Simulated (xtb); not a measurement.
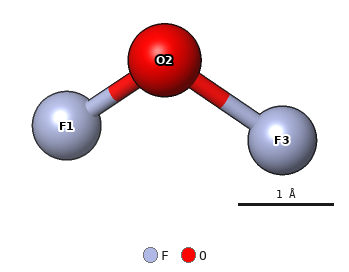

Figure 1. The structure as given in the input (ball-and-stick view, seen at a tilt; atoms are numbered from 1 in the order of the input). Bond lengths as drawn: F–O 1.39 to 1.52 Å.

OF2: geometry relaxation (part 1 of 2)

OF2 (oxygen difluoride), SMILES FOF, computed with GFN2-xTB (xtb 6.7.1).

The input (start.xyz):
```
3

F      0.97124000    -0.31913000     0.48506000
O     -0.00476000     0.59049000     0.09742000
F     -1.06632000    -0.26079000    -0.58682000
```

Run on 1 thread of Intel Xeon (Granite Rapids), 64 GiB of memory available, shared host.

Command:
```bash
xtb start.xyz --ohess loose --uhf 0 > run.log 2> xtb.err
```

Log:
```
* xtb version 6.7.1
   ID    Z sym.   atoms
    1    9 F      1, 3
    2    8 O      2

           -------------------------------------------------
          |                Calculation Setup                |
           -------------------------------------------------

          program call               : xtb start.xyz --ohess loose --uhf 0
          coordinate file            : start.xyz
          omp threads                :                     1

           -------------------------------------------------
          |                 G F N 2 - x T B                 |
           -------------------------------------------------

      * Hamiltonian:
        H0-scaling (s, p, d)           1.850000    2.230000    2.230000
        zeta-weighting                 0.500000
      * Dispersion:
        s8                             2.700000
        a1                             0.520000
        a2                             5.000000
        s9                             5.000000
      * Repulsion:
        kExp                           1.500000    1.000000
        rExp                           1.000000
      * Coulomb:
        alpha                          2.000000
        third order                    shell-resolved
        anisotropic                    true
        a3                             3.000000
        a5                             4.000000
        cn-shift                       1.200000
        cn-exp                         4.000000
        max-rad                        5.000000

          ...................................................
          :                      SETUP                      :
          :.................................................:
          :  # basis functions                  12          :
          :  # atomic orbitals                  12          :
          :  # shells                            6          :
          :  # electrons                        20          :
          :  max. iterations                   250          :
          :  Hamiltonian                  GFN2-xTB          :
          :  restarted?                      false          :
          :  GBSA solvation                  false          :
          :  PC potential                    false          :
          :  electronic temp.          300.0000000     K    :
          :  accuracy                    1.0000000          :
          :  -> integral cutoff          0.2500000E+02      :
          :  -> integral neglect         0.1000000E-07      :
          :  -> SCF convergence          0.1000000E-05 Eh   :
          :  -> wf. convergence          0.1000000E-03 e    :
          :  Broyden damping             0.4000000          :
          :  net charge                          0          :
          :  unpaired electrons                  0          :
          ...................................................

 iter      E             dE          RMSdq      gap      omega  full diag
   1    -13.2984296 -0.132984E+02  0.453E+00    3.78       0.0  T
   2    -13.3026072 -0.417759E-02  0.276E+00    3.89       1.0  T
   3    -13.3029063 -0.299092E-03  0.846E-01    3.92       1.0  T
   4    -13.3030389 -0.132519E-03  0.152E-01    3.95       1.0  T
   5    -13.3030497 -0.108709E-04  0.329E-02    3.95       1.8  T
   6    -13.3030504 -0.641180E-06  0.181E-02    3.95       3.2  T
   7    -13.3030506 -0.194673E-06  0.228E-03    3.95      25.4  T
   8    -13.3030506 -0.431458E-08  0.115E-03    3.95      50.0  T
   9    -13.3030506 -0.109746E-08  0.230E-04    3.95     251.0  T
  10    -13.3030506 -0.365592E-10  0.864E-05    3.95     668.1  T

   *** convergence criteria satisfied after 10 iterations ***

         #    Occupation            Energy/Eh            Energy/eV
      -------------------------------------------------------------
         1        2.0000           -0.9021023             -24.5475
       ...           ...                  ...                  ...
         4        2.0000           -0.6732299             -18.3195
         5        2.0000           -0.6582377             -17.9116
         6        2.0000           -0.6444426             -17.5362
         7        2.0000           -0.5803788             -15.7929
         8        2.0000           -0.5791804             -15.7603
         9        2.0000           -0.5707561             -15.5311
        10        2.0000           -0.5285979             -14.3839 (HOMO)
        11                         -0.3835099             -10.4358 (LUMO)
        12                         -0.2856868              -7.7739
      -------------------------------------------------------------
                  HL-Gap            0.1450881 Eh            3.9480 eV
             Fermi-level           -0.4560539 Eh          -12.4099 eV

 SCC (total)                   0 d,  0 h,  0 min,  0.001 sec
 SCC setup                      ...        0 min,  0.000 sec (  5.096%)
 Dispersion                     ...        0 min,  0.000 sec (  1.822%)
 classical contributions        ...        0 min,  0.000 sec (  0.927%)
 integral evaluation            ...        0 min,  0.000 sec ( 12.249%)
 iterations                     ...        0 min,  0.001 sec ( 56.640%)
 molecular gradient             ...        0 min,  0.000 sec ( 18.199%)
 printout                       ...        0 min,  0.000 sec (  4.543%)

         :::::::::::::::::::::::::::::::::::::::::::::::::::::
         ::                     SUMMARY                     ::
         :::::::::::::::::::::::::::::::::::::::::::::::::::::
         :: total energy             -13.301944889500 Eh    ::
         :: gradient norm              0.076797661349 Eh/a0 ::
         :: HOMO-LUMO gap              3.948046912264 eV    ::
         ::.................................................::
         :: SCC energy               -13.303050562050 Eh    ::
         :: -> isotropic ES            0.000286941435 Eh    ::
         :: -> anisotropic ES          0.003511481607 Eh    ::
         :: -> anisotropic XC         -0.014799379683 Eh    ::
         :: -> dispersion             -0.000442123364 Eh    ::
         :: repulsion energy           0.001105672550 Eh    ::
         :: add. restraining           0.000000000000 Eh    ::
         :: total charge              -0.000000000000 e     ::
         :::::::::::::::::::::::::::::::::::::::::::::::::::::

      -----------------------------------------------------------
     |                   =====================                   |
     |                        A N C O P T                        |
     |                   =====================                   |
     |               Approximate Normal Coordinate               |
     |                Rational Function Optimizer                |
      -----------------------------------------------------------
      -----------------------------------------------------------
     |                   =====================                   |
     |                        A N C O P T                        |
     |                   =====================                   |
     |               Approximate Normal Coordinate               |
     |                Rational Function Optimizer                |
      -----------------------------------------------------------

          ...................................................
          :                      SETUP                      :
          :.................................................:
          :   optimization level             loose          :
          :   max. optcycles                   200          :
          :   ANC micro-cycles                  20          :
          :   degrees of freedom                 3          :
          :.................................................:
          :   RF solver                   davidson          :
          :   write xtbopt.log                true          :
          :   linear?                        false          :
          :   energy convergence         0.5000000E-04 Eh   :
          :   grad. convergence          0.4000000E-02 Eh/α :
          :   maxmium RF displ.          1.0000000          :
          :   Hlow (freq-cutoff)         0.1000000E-01      :
          :   Hmax (freq-cutoff)         5.0000000          :
          :   S6 in model hess.         20.0000000          :
          ...................................................

generating ANC from exact Hessian ...
Using Lindh-Hessian (1995)
 Shifting diagonal of input Hessian by    0.0000000000000000
 Lowest  eigenvalues of input Hessian
    0.000000    0.000000    0.000000    0.000000    0.000000    0.000000
    0.107488    0.787709    1.209882
 Highest eigenvalues
    0.000000    0.000000    0.000000    0.107488    0.787709    1.209882

........................................................................
.............................. CYCLE    1 ..............................
........................................................................

 iter      E             dE          RMSdq      gap      omega  full diag
   1    -13.3030506 -0.133031E+02  0.372E-06    3.95       0.0  T
   2    -13.3030506  0.532907E-14  0.235E-06    3.95   24607.3  T
   3    -13.3030506  0.177636E-14  0.269E-07    3.95  100000.0  T
     SCC iter.                  ...        0 min,  0.000 sec
     gradient                   ...        0 min,  0.000 sec
 * total energy  :   -13.3019449 Eh     change       -0.5718093E-11 Eh
   gradient norm :     0.0767978 Eh/α   predicted     0.0000000E+00 (-100.00%)
   displ. norm   :     0.1015879 α      lambda       -0.7376601E-02
   maximum displ.:     0.0930362 α      in ANC's #2, #1, #3, ...

........................................................................
.............................. CYCLE    2 ..............................
........................................................................

 iter      E             dE          RMSdq      gap      omega  full diag
   1    -13.3095475 -0.133095E+02  0.503E-01    4.86       0.0  T
   2    -13.3096145 -0.670159E-04  0.307E-01    4.85       1.0  T
   3    -13.3096194 -0.489010E-05  0.916E-02    4.85       1.0  T
   4    -13.3096202 -0.818553E-06  0.159E-02    4.85       3.6  T
   5    -13.3096202 -0.316271E-07  0.772E-03    4.85       7.5  T
   6    -13.3096203 -0.956071E-08  0.933E-04    4.85      61.8  T
   7    -13.3096203 -0.410070E-09  0.135E-04    4.85     428.1  T
     SCC iter.                  ...        0 min,  0.000 sec
     gradient                   ...        0 min,  0.000 sec
 * total energy  :   -13.3079977 Eh     change       -0.6052778E-02 Eh
   gradient norm :     0.0478892 Eh/α   predicted    -0.3726364E-02 ( -38.44%)
   displ. norm   :     0.1720760 α      lambda       -0.7908645E-02
   maximum displ.:     0.1622329 α      in ANC's #2, #1, #3, ...

........................................................................
.............................. CYCLE    3 ..............................
........................................................................

 iter      E             dE          RMSdq      gap      omega  full diag
   1    -13.3132547 -0.133133E+02  0.963E-01    6.94       0.0  T
   2    -13.3135183 -0.263552E-03  0.594E-01    6.95       1.0  T
   3    -13.3135394 -0.211323E-04  0.154E-01    6.96       1.0  T
   4    -13.3135446 -0.517945E-05  0.248E-02    6.96       2.3  T
   5    -13.3135448 -0.178166E-06  0.106E-02    6.96       5.4  T
   6    -13.3135448 -0.566411E-07  0.221E-03    6.96      26.1  T
   7    -13.3135449 -0.316822E-08  0.114E-03    6.96      50.8  T
   8    -13.3135449 -0.971596E-09  0.117E-04    6.96     494.7  T
   9    -13.3135449 -0.371791E-11  0.105E-05    6.96    5512.3  T
     SCC iter.                  ...        0 min,  0.000 sec
     gradient                   ...        0 min,  0.000 sec
 * total energy  :   -13.3104077 Eh     change       -0.2410047E-02 Eh
   gradient norm :     0.0327634 Eh/α   predicted    -0.4071410E-02 (  68.93%)
   displ. norm   :     0.0618965 α      lambda       -0.1731523E-02
   maximum displ.:     0.0556016 α      in ANC's #2, #1, #3, ...

........................................................................
.............................. CYCLE    4 ..............................
........................................................................

 iter      E             dE          RMSdq      gap      omega  full diag
   1    -13.3134382 -0.133134E+02  0.364E-01    6.21       0.0  T
   2    -13.3134664 -0.281355E-04  0.223E-01    6.22       1.0  T
   3    -13.3134685 -0.214407E-05  0.511E-02    6.22       1.1  T
   4    -13.3134690 -0.481949E-06  0.955E-03    6.22       6.0  T
   5    -13.3134690 -0.175211E-07  0.394E-03    6.21      14.6  T
   6    -13.3134690 -0.557742E-08  0.747E-04    6.21      77.3  T
   7    -13.3134690 -0.421650E-09  0.249E-04    6.21     231.7  T
     SCC iter.                  ...        0 min,  0.000 sec
     gradient                   ...        0 min,  0.000 sec
 * total energy  :   -13.3111136 Eh     change       -0.7058949E-03 Eh
   gradient norm :     0.0102490 Eh/α   predicted    -0.8690770E-03 (  23.12%)
   displ. norm   :     0.0126432 α      lambda       -0.1185171E-03
   maximum displ.:     0.0098705 α      in ANC's #2, #3, #1, ...

........................................................................
.............................. CYCLE    5 ..............................
........................................................................

 iter      E             dE          RMSdq      gap      omega  full diag
   1    -13.3135983 -0.133136E+02  0.646E-02    6.34       0.0  T
   2    -13.3136029 -0.459190E-05  0.426E-02    6.34       1.4  T
   3    -13.3136032 -0.325419E-06  0.219E-02    6.34       2.6  T
   4    -13.3136032 -0.447394E-07  0.249E-03    6.34      23.2  T
   5    -13.3136032 -0.329069E-08  0.106E-03    6.34      54.5  T
   6    -13.3136033 -0.999639E-09  0.261E-04    6.34     221.1  T
   7    -13.3136033 -0.434301E-10  0.271E-05    6.34    2133.6  T
     SCC iter.                  ...        0 min,  0.000 sec
     gradient                   ...        0 min,  0.000 sec
 * total energy  :   -13.3112018 Eh     change       -0.8815038E-04 Eh
   gradient norm :     0.0061154 Eh/α   predicted    -0.5926620E-04 ( -32.77%)
   displ. norm   :     0.0131265 α      lambda       -0.7662626E-04
   maximum displ.:     0.0111155 α      in ANC's #3, #2, #1, ...

........................................................................
.............................. CYCLE    6 ..............................
........................................................................

 iter      E             dE          RMSdq      gap      omega  full diag
   1    -13.3136312 -0.133136E+02  0.674E-02    6.38       0.0  T
   2    -13.3136375 -0.625219E-05  0.456E-02    6.38       1.3  T
   3    -13.3136379 -0.437320E-06  0.257E-02    6.38       2.2  T
   4    -13.3136380 -0.599400E-07  0.281E-03    6.38      20.6  T
   5    -13.3136380 -0.585908E-08  0.493E-04    6.38     117.0  T
   6    -13.3136380 -0.191161E-09  0.249E-04    6.38     232.0  T
     SCC iter.                  ...        0 min,  0.000 sec
     gradient                   ...        0 min,  0.000 sec
 * total energy  :   -13.3112434 Eh     change       -0.4163164E-04 Eh
   gradient norm :     0.0016252 Eh/α   predicted    -0.3831862E-04 (  -7.96%)
   displ. norm   :     0.0035603 α      lambda       -0.3691926E-05
   maximum displ.:     0.0030632 α      in ANC's #3, #2, #1, ...

   *** GEOMETRY OPTIMIZATION CONVERGED AFTER 6 ITERATIONS ***
```

Cost: the xtb run behind this (3 atoms in its input) took 0.04 s on one thread of Intel Xeon 6975P-C (Granite Rapids). The machine was shared with other jobs, which can slow a run.
